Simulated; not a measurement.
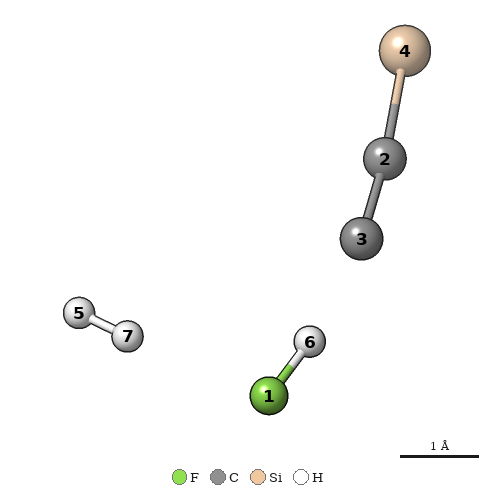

Numbered structure. The computed structure is the end point of a PBE-D4/def2-SVP optimisation. No frequency run is at hand to confirm it as a minimum.

### How are the neighbours of atom 2 arranged?

C2 has 2 neighbours (C3 at 1.29, Si4 at 1.73 Å); the arrangement is linear.

The run behind this (7 atoms in its input) took 53 s on 2 threads of Arm Neoverse V1. The host was shared, and the program was a development build.
